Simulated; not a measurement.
# GaN (F-43m): zone-centre modes against carrier density

Aim: how far do free carriers move the optical modes of GaN (F-43m)?

Method: DFT LDA, scalar-relativistic, plane waves, PAW; PAW set soft_1.

## (1) The structure

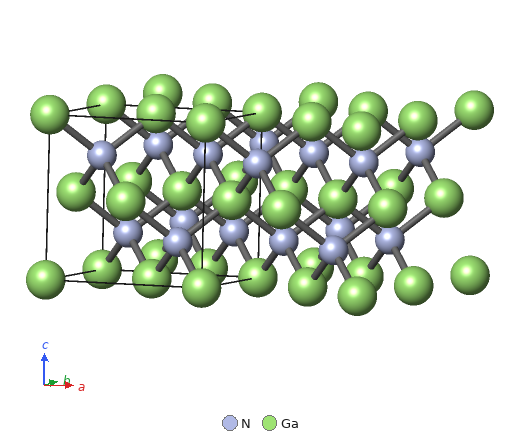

The cell as given, from a free direction (nitrogen light blue, gallium green). 2×2×1 cells are drawn. This picture shows the conventional cell, with its axes. Bonds to atoms that aren't drawn are left out. Some periodic images of atoms are drawn too.

As a file:

```
N Ga
1.0
     0.00000    2.25350    2.25350
     2.25350    0.00000    2.25350
     2.25350    2.25350    0.00000
N Ga
1 1
Direct
  0.25000 0.25000 0.25000
  0.00000 0.00000 0.00000
```

## (2) Bringing the structure to rest

Harmonic phonons are second derivatives at a point where the forces vanish, and they are wanted at zero stress, so atoms and cell are relaxed first.

Input file input.yaml:

```yaml
crystal:
  lattice:
    - [0.0, 2.2535006075, 2.2535006075]
    - [2.2535006075, 0.0, 2.2535006075]
    - [2.2535006075, 2.2535006075, 0.0]
  atoms:
    - { symbol: "N", position: [0.25, 0.25, 0.25] }
    - { symbol: Ga, position: [0.0, 0.0, 0.0] }
kpoints:
  mp_grid: { grid: [10, 10, 10] }
hamiltonian:
  xc: lda
  pseudopotentials: { kind: paw, paw: { folder: soft_1 }, xc_functional: pbe }
scf:
  occupations: { method: gaussian, width: 0.02 }
output:
  forces: true
  stress: true
  eigenvalues: true
relax:
  adjacent_minimum: "off"
  f_tol: 0.005
  max_steps: 80
  cell: { stress_tol: 0.05 }
```

Launch:

```bash
> dft run input.yaml --threads 8 --pin off --max-ram 16384MiB --backend cpu --events-out ev --progress --plain --runs-dir out
```

Numbers of over 12 decimals in the logs are rounded to 6 here.

Log:

```text
Engine: dft, aarch64-unknown-linux-gnu
Pseudopotentials: kind: paw
Pseudopotential: N, paw, valence charge 5, recommended cutoff 420 eV (normal), soft_1/N.paw
Pseudopotential: Ga, paw, valence charge 13, recommended cutoff 420 eV (normal), soft_1/Ga.paw
Functional definition: SPW92
  exchange = slater_x
  correlation = pw_c
Crystal: 2 atoms, lattice volume = 22.888 Å³
Basis set: ecut = 420 eV, 459 PW (Γ)
Bands: 13, of which v1, the nominal top of the filled ones, is band 9 counted from 1 (8 counted from 0)
Symmetry: 24 space group operations
Space group: F-43m (ITA 216), of the structure as read, at distance tolerance 2.8e-5 Å
k-points: 47 of 1000 (time reversal used)
Non-local potential: N, projectors of the file, l = 0: 2, l = 1: 2, l = 2: 1
Non-local potential: Ga, projectors of the file, l = 0: 2, l = 1: 2, l = 2: 3, l = 3: 1
PAW form: soft (Blöchl's): semilocal exchange-correlation on the pseudo side does not see the compensation charge
PAW frozen core: N, regenerated for the run's functional, and the local potential with it (the file was generated under x = pbe(κ = 0.804, μ = 0.219515), c = pbe(β = 0.066725))
PAW frozen core: Ga, regenerated for the run's functional, and the local potential with it (the file was generated under x = pbe(κ = 0.804, μ = 0.219515), c = pbe(β = 0.066725))
PAW one-centre angular grid: N, 110 points (default); XC on 64 Gauss nodes
PAW one-centre angular grid: Ga, 590 points (default); XC on 64 Gauss nodes
Initial density: superposition of atomic densities (chi_scale 0.1, normalization cell, long waves kept (reshape's long-wave potential 0.00 eV rms))
Initial wavefunctions: pseudopotential atomic-orbital guess
Functional: x = slater, c = lda
SCF iter   1: F=—  HF=-4082.668763 eV  |F-HF|=—  |Δ(HF+E_count)|=         —  Δρ=1.02e-1  dr2=2.07e0  ethr=3.10e-3  ⟨swp⟩=4.8  Hψ=3139  notcnv=0
preconditioner: auto → none  [insulator: Δε(μ)=2.582 eV  Ē_g=19.053 eV  σ=0.020 eV  W_gap=1.00  n_scr=8 (ndim 8)  ℏωp=32.9 eV  f_vac=0.000  D(μ)=0.00/eV (n_scr^D=0)  ε∞_Penn≈4.0]
SCF iter   2: F=—  HF=-4082.150932 eV  |F-HF|=—  |Δ(HF+E_count)|=   5.18e-1  Δρ=3.89e-2  dr2=2.88e-1  ethr=3.10e-3  ⟨swp⟩=2.6  Hψ=1415  notcnv=0
SCF iter   3: F=—  HF=-4082.079172 eV  |F-HF|=—  |Δ(HF+E_count)|=   7.18e-2  Δρ=1.14e-2  dr2=1.19e-2  ethr=1.60e-3  ⟨swp⟩=2.9  Hψ=1164  notcnv=0
SCF iter   4: F=—  HF=-4082.071536 eV  |F-HF|=—  |Δ(HF+E_count)|=   7.64e-3  Δρ=1.81e-3  dr2=3.04e-4  ethr=6.64e-5  ⟨swp⟩=2.0  Hψ=1273  notcnv=0
SCF iter   5: F=—  HF=-4082.071385 eV  |F-HF|=—  |Δ(HF+E_count)|=   1.52e-4  Δρ=2.82e-4  dr2=6.51e-6  ethr=1.69e-6  ⟨swp⟩=2.0  Hψ=1216  notcnv=0
SCF iter   6: F=—  HF=-4082.071387 eV  |F-HF|=—  |Δ(HF+E_count)|=   1.84e-6  Δρ=1.69e-5  dr2=3.23e-8  ethr=5.56e-10  ⟨swp⟩=3.6  Hψ=3075  notcnv=0
SCF iter   7: F=-4082.071387 eV  HF=-4082.071387 eV  |F-HF|=3.64e-12  |Δ(HF+E_count)|=   4.53e-9  Δρ=1.03e-6  dr2=9.95e-11  ethr=1.80e-10  ⟨swp⟩=1.9  Hψ=2061  notcnv=0
SCF 1 converged in 7 iterations: F = -4082.071387 eV  dr2 = 9.95e-11
  greatest PAW one-centre occupation: 0.996 electrons in one spin orbital (limit 2), on the Ga atom at site 1 (counted from 0), in its partial waves of l = 2
relax step   1: F+E_penalty+E_count = -4082.07138677 eV  Δ(F+E_penalty+E_count) = +0.000e0 eV  max|allowed force component| = 4.163e-17 eV/Å  Δτ_max = 0.0000 Å  P = -6.500 GPa  Ω = 22.888 Å³  (7 SCF iters, dr2 threshold 1.00e-7 eV, accepted)
Crystal: 2 atoms, lattice volume = 22.421 Å³
Basis set: ecut = 420 eV, 411 PW (Γ)
Initial density: handed on by an earlier stage of this run
Initial wavefunctions: those handed on with the density
iter 1 solved again at ethr=2.24e-5 eV; its pass at ethr=3.10e-3 eV (dr2=4.02e-3 eV) is discarded
SCF iter   1: F=—  HF=-4082.087157 eV  |F-HF|=—  |Δ(HF+E_count)|=         —  Δρ=4.12e-3  dr2=4.09e-3  ethr=2.24e-5  ⟨swp⟩=1.0  Hψ=3928  notcnv=0
preconditioner: auto → none  [insulator: Δε(μ)=1.904 eV  Ē_g=18.830 eV  σ=0.020 eV  W_gap=1.00  n_scr=8 (ndim 8)  ℏωp=33.3 eV  f_vac=0.000  D(μ)=0.00/eV (n_scr^D=0)  ε∞_Penn≈4.1]
SCF iter   2: F=—  HF=-4082.086099 eV  |F-HF|=—  |Δ(HF+E_count)|=   1.06e-3  Δρ=1.34e-3  dr2=4.96e-4  ethr=2.24e-5  ⟨swp⟩=2.7  Hψ=1027  notcnv=0
SCF iter   3: F=—  HF=-4082.085974 eV  |F-HF|=—  |Δ(HF+E_count)|=   1.25e-4  Δρ=3.72e-4  dr2=1.44e-5  ethr=2.75e-6  ⟨swp⟩=2.6  Hψ=979  notcnv=0
SCF iter   4: F=—  HF=-4082.085965 eV  |F-HF|=—  |Δ(HF+E_count)|=   9.43e-6  Δρ=1.07e-4  dr2=1.07e-6  ethr=8.00e-8  ⟨swp⟩=2.1  Hψ=958  notcnv=0
iter 5 did not close the SCF: its close was put off for the readings that it lacked (scf_convergence_deferred on its scf_iter line)
SCF iter   5: F=-4082.085965 eV  HF=-4082.085965 eV  |F-HF|=4.38e-9  |Δ(HF+E_count)|=   9.97e-8  Δρ=1.09e-5  dr2=9.02e-9  ethr=5.94e-9  ⟨swp⟩=2.1  Hψ=1030  notcnv=0
SCF iter   6: F=-4082.085965 eV  HF=-4082.085965 eV  |F-HF|=1.55e-11  |Δ(HF+E_count)|=   6.50e-9  Δρ=8.34e-7  dr2=8.38e-11  ethr=5.01e-11  ⟨swp⟩=1.1  Hψ=1936  notcnv=0
SCF 2 converged in 6 iterations: F = -4082.085965 eV  dr2 = 8.38e-11
relax step   2: F+E_penalty+E_count = -4082.08596511 eV  Δ(F+E_penalty+E_count) = -1.458e-2 eV  max|allowed force component| = 2.429e-17 eV/Å  Δτ_max = 0.0000 Å  P = -2.697 GPa  Ω = 22.421 Å³  energy of the carried Pulay correction = +1.081e-3 eV  (6 SCF iters, dr2 threshold 2.00e-7 eV, accepted)
Crystal: 2 atoms, lattice volume = 22.102 Å³
iter 1 solved again at ethr=1.11e-5 eV; its pass at ethr=3.10e-3 eV (dr2=2.00e-3 eV) is discarded
SCF iter   1: F=—  HF=-4082.089883 eV  |F-HF|=—  |Δ(HF+E_count)|=         —  Δρ=2.94e-3  dr2=2.04e-3  ethr=1.11e-5  ⟨swp⟩=1.4  Hψ=3579  notcnv=0
preconditioner: auto → none  [insulator: Δε(μ)=1.988 eV  Ē_g=18.939 eV  σ=0.020 eV  W_gap=1.00  n_scr=8 (ndim 8)  ℏωp=33.5 eV  f_vac=0.000  D(μ)=0.00/eV (n_scr^D=0)  ε∞_Penn≈4.1]
SCF iter   2: F=—  HF=-4082.089350 eV  |F-HF|=—  |Δ(HF+E_count)|=   5.32e-4  Δρ=9.57e-4  dr2=2.48e-4  ethr=1.11e-5  ⟨swp⟩=2.6  Hψ=1011  notcnv=0
SCF iter   3: F=—  HF=-4082.089288 eV  |F-HF|=—  |Δ(HF+E_count)|=   6.25e-5  Δρ=2.92e-4  dr2=8.83e-6  ethr=1.38e-6  ⟨swp⟩=2.9  Hψ=1004  notcnv=0
SCF iter   4: F=—  HF=-4082.089283 eV  |F-HF|=—  |Δ(HF+E_count)|=   4.84e-6  Δρ=8.23e-5  dr2=6.01e-7  ethr=4.90e-8  ⟨swp⟩=2.2  Hψ=974  notcnv=0
iter 5 did not close the SCF: its close was put off for the readings that it lacked (scf_convergence_deferred on its scf_iter line)
SCF iter   5: F=-4082.089283 eV  HF=-4082.089283 eV  |F-HF|=1.04e-9  |Δ(HF+E_count)|=   8.80e-8  Δρ=6.35e-6  dr2=3.18e-9  ethr=3.34e-9  ⟨swp⟩=2.0  Hψ=856  notcnv=0
SCF iter   6: F=-4082.089283 eV  HF=-4082.089283 eV  |F-HF|=1.06e-10  |Δ(HF+E_count)|=   1.96e-9  Δρ=8.20e-7  dr2=9.89e-11  ethr=1.76e-11  ⟨swp⟩=1.3  Hψ=1863  notcnv=0
SCF 3 converged in 6 iterations: F = -4082.089283 eV  dr2 = 9.89e-11
relax step   3: F+E_penalty+E_count = -4082.08928301 eV  Δ(F+E_penalty+E_count) = -3.318e-3 eV  max|allowed force component| = 1.850e-17 eV/Å  Δτ_max = 0.0000 Å  P = +0.160 GPa  Ω = 22.102 Å³  energy of the carried Pulay correction = +1.833e-3 eV  (6 SCF iters, dr2 threshold 2.00e-7 eV, accepted)
[...]
relax step   4: F+E_penalty+E_count = -4082.08924968 eV  Δ(F+E_penalty+E_count) = +3.333e-5 eV  max|allowed force component| = 1.966e-17 eV/Å  Δτ_max = 0.0000 Å  P = -0.004 GPa  Ω = 22.119 Å³  energy of the carried Pulay correction = +1.791e-3 eV  (6 SCF iters, dr2 threshold 6.44e-8 eV, accepted)
[...]
relax step   5: F+E_penalty+E_count = -4082.08780461 eV  Δ(F+E_penalty+E_count) = +1.445e-3 eV  max|allowed force component| = 4.163e-17 eV/Å  Δτ_max = 0.0000 Å  P = -0.107 GPa  Ω = 22.119 Å³  stress off target by 1.07e-1 GPa  SCF on the basis re-selected at this cell (its energy is not comparable with the rows above)  (6 SCF iters)
[...]
relax step   6: F+E_penalty+E_count = -4082.08783562 eV  Δ(F+E_penalty+E_count) = -3.101e-5 eV  max|allowed force component| = 4.626e-18 eV/Å  Δτ_max = 0.0000 Å  P = -0.001 GPa  Ω = 22.108 Å³  energy of the carried Pulay correction = +2.715e-5 eV  (6 SCF iters, dr2 threshold 2.85e-8 eV, accepted)
iter 1 solved again at ethr=2.05e-8 eV; its pass at ethr=3.10e-3 eV (dr2=3.69e-6 eV) is discarded
SCF iter   1: F=—  HF=-4082.087777 eV  |F-HF|=—  |Δ(HF+E_count)|=         —  Δρ=5.48e-6  dr2=9.95e-10  ethr=2.05e-8  ⟨swp⟩=3.2  Hψ=4954  notcnv=0
preconditioner: auto → none  [insulator: Δε(μ)=1.961 eV  Ē_g=18.927 eV  σ=0.020 eV  W_gap=1.00  n_scr=8 (ndim 8)  ℏωp=33.5 eV  f_vac=0.000  D(μ)=0.00/eV (n_scr^D=0)  ε∞_Penn≈4.1]
SCF iter   2: F=—  HF=-4082.087778 eV  |F-HF|=—  |Δ(HF+E_count)|=   1.43e-6  Δρ=2.80e-6  dr2=2.93e-10  ethr=5.53e-12  ⟨swp⟩=2.0  Hψ=1025  notcnv=0
SCF iter   3: F=—  HF=-4082.087778 eV  |F-HF|=—  |Δ(HF+E_count)|=  1.43e-10  Δρ=6.46e-7  dr2=2.13e-11  ethr=1.63e-12  ⟨swp⟩=2.3  Hψ=1009  notcnv=0
iter 4 did not close the SCF: its close was put off for the readings that it lacked (scf_convergence_deferred on its scf_iter line)
SCF iter   4: F=-4082.087778 eV  HF=-4082.087778 eV  |F-HF|=0.00e0  |Δ(HF+E_count)|=  2.18e-11  Δρ=1.53e-7  dr2=1.43e-12  ethr=1.00e-12  ⟨swp⟩=2.0  Hψ=830  notcnv=0
iter 5 did not close the SCF: its close was put off for the readings that it lacked (scf_convergence_deferred on its scf_iter line)
SCF iter   5: F=-4082.087778 eV  HF=-4082.087778 eV  |F-HF|=0.00e0  |Δ(HF+E_count)|=  9.09e-13  Δρ=1.06e-8  dr2=7.00e-15  ethr=1.00e-12  ⟨swp⟩=1.0  Hψ=611  notcnv=0
iter 6 did not close the SCF: its close was put off for the readings that it lacked (scf_convergence_deferred on its scf_iter line)
SCF iter   6: F=-4082.087778 eV  HF=-4082.087778 eV  |F-HF|=1.36e-12  |Δ(HF+E_count)|=  4.55e-13  Δρ=2.02e-9  dr2=2.71e-16  ethr=1.00e-12  ⟨swp⟩=1.0  Hψ=611  notcnv=0
iter 7 did not close the SCF: its close was put off for the readings that it lacked (scf_convergence_deferred on its scf_iter line)
SCF iter   7: F=-4082.087778 eV  HF=-4082.087778 eV  |F-HF|=9.09e-13  |Δ(HF+E_count)|=  4.55e-13  Δρ=2.03e-10  dr2=6.30e-18  ethr=1.00e-12  ⟨swp⟩=1.0  Hψ=611  notcnv=0
SCF iter   8: F=-4082.087778 eV  HF=-4082.087778 eV  |F-HF|=1.36e-12  |Δ(HF+E_count)|=  9.09e-13  Δρ=2.03e-11  dr2=3.54e-20  ethr=1.00e-12  ⟨swp⟩=1.2  Hψ=1458  notcnv=0
SCF 7 converged in 8 iterations: F = -4082.087778 eV  dr2 = 3.54e-20
relax step   7: F+E_penalty+E_count = -4082.08777815 eV  Δ(F+E_penalty+E_count) = +5.747e-5 eV  max|allowed force component| = 1.735e-17 eV/Å  Δτ_max = 0.0000 Å  P = -0.001 GPa  Ω = 22.108 Å³  stress off target by 1.38e-3 GPa  SCF on the basis re-selected at this cell (its energy is not comparable with the rows above)  (8 SCF iters)
basis re-selected at this cell: Δ(F+E_penalty+E_count) = +5.747e-5 eV, ΔP = -0.001 GPa vs the last step (what re-selecting the basis moved, of the pressure what is left beyond the Pulay correction that the steps carried, after the strain that the cell walked since its last selection, with what the two solves' SCF thresholds leave and, on support functions, any second-order correction that the steps lacked; it is no m [...]
SCF converged after 8 iterations
Free energy (F): -4082.087778 eV
Harris-Foulkes:  -4082.087778 eV  (|F-HF|=1.36e-12)
Internal energy: -4082.087778 eV  (E = F + TS)
E sigma→0 (E₀):  -4082.087778 eV
Fermi energy:    10.786264 eV
--- Per-component energies (eV) ---
  E_band       = -4.800309
  E_kinetic    = 241.784932
  E_local      = -1390.188624  (includes V_loc(G=0)·N_el)
  E_nonlocal   = -51.791858
  E_hartree    = 883.352142
  E_xc         = -121.845786
  E_vxc        = -131.438246  (∫ρ·V_xc dr)
  E_paw        = -2039.317283  (= ΣΔE_a)
  E_vpaw       = -439.871437  (= ΣTr[D̂ρ^β])
  E_aug_tail   = 0.000639  (compensation charges beyond the density's cutoff)
  E_ewald      = -1605.890465
  E_core_change = 1.808525  (= ΣΔE_core)
  E_smearing   = -0.000000  (= −TS)
  E_closure    = -0.000000  (closes the sum)
  Σ components = -4082.087778   (vs F -4082.087778, Δ=0.00e0)
--- Forces (eV/Å), atoms counted from 1 ---
  atom   1  N     -0.00000000     0.00000000     0.00000000
  atom   2  Ga    -0.00000000     0.00000000     0.00000000
  max |Σ_I F_I| component: 5.78e-17 eV/Å
--- Stress (GPa, compression-positive) ---
       -0.001384      -0.000000      -0.000000
       -0.000000      -0.001384       0.000000
        0.000000       0.000000      -0.001384
  P = ⅓ Tr σ = -0.0014 GPa (-0.014 kbar)
--- Band table (eV; the first three rows and the last of 47) ---
  k-point 0: bands = [... 5 lower, -3.4683, 9.8055, 9.8055, 9.8055, 11.7668, 20.1474, 20.1474, 20.1474]
  k-point 1: bands = [... 5 lower, -3.4698, 8.7244, 9.6920, 9.6920, 12.5799, 19.6436, 20.3182, 20.3182]
  k-point 2: bands = [... 5 lower, -3.4687, 6.8628, 9.4143, 9.4143, 13.6387, 18.8623, 20.5904, 20.5904]
  k-point 46: bands = [... 5 lower, -1.3030, 3.8369, 6.0209, 6.0263, 15.6019, 18.1657, 20.6834, 20.9635]
--- Relaxed structure (5 steps of the walk, 5 accepted, 2 SCFs on fresh bases) ---
  F+E_penalty+E_count = -4082.08777815 eV   max|allowed force component| = 1.735e-17 eV/Å   (the final SCF, on the basis selected at the relaxed cell)
  cell:  # Å, volume = 22.1077 Å³
    - [0, 2.227603, 2.227603]
    - [2.227603, 0, 2.227603]
    - [2.227603, 2.227603, 0]
  atoms:
    - { symbol: N, position: [0.25, 0.25, 0.25] }
    - { symbol: Ga, position: [0, 0, 0] }
```

It took 2 s on 8 threads of Arm Neoverse V2, shared host; peak memory 0.34 GiB.

Relaxation path:

| step | energy less that of the first step (eV) | largest force component (eV/Å) | pressure (GPa) | volume (Å³) |
| --- | --- | --- | --- | --- |
| 1 | 0.0000 | 0.0000 | -6.50 | 22.89 |
| 2 | -0.0146 | 0.0000 | -2.70 | 22.42 |
| 3 | -0.0179 | 0.0000 | 0.16 | 22.10 |
| 4 | -0.0179 | 0.0000 | 0.00 | 22.12 |
| 5* | -0.0164 | 0.0000 | -0.11 | 22.12 |
| 6 | -0.0164 | 0.0000 | 0.00 | 22.11 |
| 7* | -0.0164 | 0.0000 | 0.00 | 22.11 |

Relaxation steps marked * repeat the geometry before them on a plane-wave basis chosen anew for their cell, so energy and pressure can jump there.

Forces are held to the 24 operations that the run works with; a distortion that breaks them can't arise in this run.

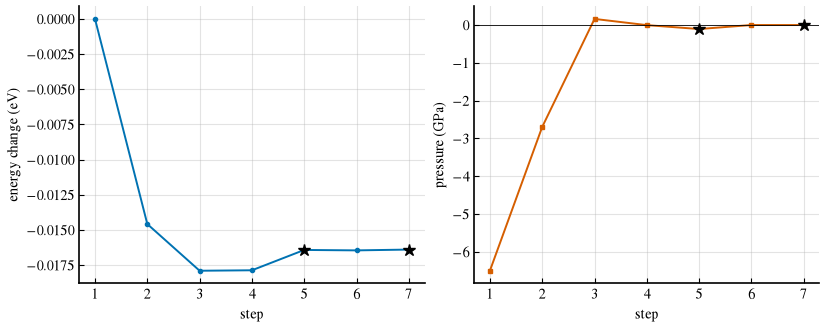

Energy and pressure along the relaxation. Stars mark steps on a basis chosen anew.

```csv
"conventional cell, symmetrised",before,after,change
a (Å),4.507,4.455,-1.1 %
b (Å),4.507,4.455,-1.1 %
c (Å),4.507,4.455,-1.1 %
volume (Å³/atom),11.44,11.05,-3.4 %
```

The relaxed structure:

```xyz
2
Lattice="0.0000 2.2276 2.2276 2.2276 0.0000 2.2276 2.2276 2.2276 0.0000" Properties=species:S:1:pos:R:3 pbc="T T T"
N     1.1138    1.1138    1.1138
Ga    0.0000    0.0000    0.0000
```

This step gave:

- pressure: -0.001384 GPa
- gap on the k-mesh: 1.961 eV
- volume per atom: 11.05 Å³

In this step the volume went from 11.44 to 11.05 Å³/atom.

## (3) Tight relaxation

Phonons need small forces and stress, so the relaxation is finished with tight tolerances on 12×12×12 k points.

input.yaml, the sections that differ from step 2:

```yaml
crystal:
  lattice:
    - [0.0, 2.2276025113, 2.2276025113]
    - [2.2276025113, 0.0, 2.2276025113]
    - [2.2276025113, 2.2276025113, 0.0]
  atoms:
    - { symbol: "N", position: [0.25, 0.25, 0.25] }
    - { symbol: Ga, position: [0.0, 0.0, 0.0] }
kpoints:
  mp_grid: { grid: [12, 12, 12] }
scf:
  occupations: { method: fixed }
relax:
  adjacent_minimum: "off"
  f_tol: 0.001
  max_steps: 60
  cell: { stress_tol: 0.01 }
# hamiltonian, output: as in step 2
```

Log:

```text
[...]
Crystal: 2 atoms, lattice volume = 22.108 Å³
Basis set: ecut = 420 eV, 411 PW (Γ)
Bands: 13, of which v1, the nominal top of the filled ones, is band 9 counted from 1 (8 counted from 0)
Symmetry: 24 space group operations
[...]
k-points: 72 of 1728 (time reversal used)
[...]
k-point 71: bands = [... 5 lower, -1.2721, 3.8936, 5.9120, 5.9422, 15.9946, 18.3826, 20.2309, 20.8609]
--- Relaxed structure (1 steps of the walk, 1 accepted, 1 SCFs on fresh bases) ---
[...]
cell:  # Å, volume = 22.1077 Å³
    - [0.0, 2.2276025113, 2.2276025113]
    - [2.2276025113, 0.0, 2.2276025113]
    - [2.2276025113, 2.2276025113, 0.0]
  atoms:
    - { symbol: N, position: [0.25, 0.25, 0.25] }
    - { symbol: Ga, position: [0.0, 0.0, 0.0] }
[key lines of the parts left out:]
SCF converged after 5 iterations
Free energy (F): -4082.087848 eV
Fermi energy:    9.805454 eV
P = ⅓ Tr σ = -0.0007 GPa (-0.007 kbar)
```

Wall time 0.78 s (8 threads); peak memory 0.33 GiB; 4.5 s of CPU time.

Little changed from the start: no atom moved by 0.005 Å and no cell edge by 0.1 %.

This step gave:

| Quantity | Value |
| --- | --- |
| pressure | -7.36e-4 GPa |

The forces vanish by symmetry and the pressure is -0.001 GPa, within the tolerances set. The cell now holds 11.05 Å³/atom.

## (4) Ground state of a member: no carriers

The cell of the neutral crystal is kept with no carriers. The bands are sampled on 30×30×30 points with Fermi-Dirac filling of 0.03 eV.

input.yaml, the sections that differ from step 3:

```yaml
kpoints:
  mp_grid: { grid: [30, 30, 30] }
scf:
  occupations: { method: fermi_dirac, width: 0.03 }
# crystal, hamiltonian, output: as in step 3
# relax: removed
```

Log:

```text
[...]
Crystal: 2 atoms, lattice volume = 22.108 Å³
Basis set: ecut = 420 eV, 411 PW (Γ)
Bands: 13, of which v1, the nominal top of the filled ones, is band 9 counted from 1 (8 counted from 0)
Symmetry: 24 space group operations
[...]
k-points: 752 of 27000 (time reversal used)
[...]
SCF iter   1: F=—  HF=-4082.731317 eV  |F-HF|=—  |Δ(HF+E_count)|=         —  Δρ=1.07e-1  dr2=2.22e0  ethr=3.10e-3  ⟨swp⟩=4.7  Hψ=49948  notcnv=0
[...]
SCF iter   7: F=-4082.087825 eV  HF=-4082.087825 eV  |F-HF|=4.96e-11  |Δ(HF+E_count)|=   6.45e-9  Δρ=9.70e-7  dr2=9.20e-11  ethr=1.66e-10  ⟨swp⟩=4.3  Hψ=34843  notcnv=0
SCF 1 converged in 7 iterations: F = -4082.087825 eV  dr2 = 9.20e-11
[...]
SCF converged after 7 iterations
Free energy (F): -4082.087825 eV
[...]
Internal energy: -4082.087825 eV  (E = F + TS)
E sigma→0 (E₀):  -4082.087825 eV
Fermi energy:    10.842164 eV
[...]
--- Stress (GPa, compression-positive) ---
        0.000551       0.000000      -0.000000
       -0.000000       0.000551       0.000000
       -0.000000       0.000000       0.000551
  P = ⅓ Tr σ = 0.0006 GPa (0.006 kbar)
--- Band table (eV; the first three rows and the last of 752) ---
  k-point 0: bands = [... 5 lower, -3.4683, 9.8054, 9.8054, 9.8054, 11.7667, 20.1474, 20.1474, 20.1474]
  k-point 1: bands = [... 5 lower, -3.4685, 9.6437, 9.7922, 9.7922, 11.8983, 20.0806, 20.1685, 20.1685]
  k-point 2: bands = [... 5 lower, -3.4691, 9.2453, 9.7535, 9.7535, 12.2074, 19.8984, 20.2287, 20.2287]
  k-point 751: bands = [... 5 lower, -1.2756, 3.8869, 5.9247, 5.9519, 15.9464, 18.3571, 20.2861, 20.8735]
```

It took 2.7 s on 8 threads; peak memory 0.57 GiB.

The forces vanish by symmetry.

(Part 1 of 2 ends here.)

[Logs are printed without paths, hosts, clocks, repeated set-up lines and the standing remarks that a program may print on its own settings, such as how far it seeks lower states.]

[Hosts, paths, dates, database ids (printed as entryN), source tags and the programs' standing remarks are cut or masked in the printed files.]
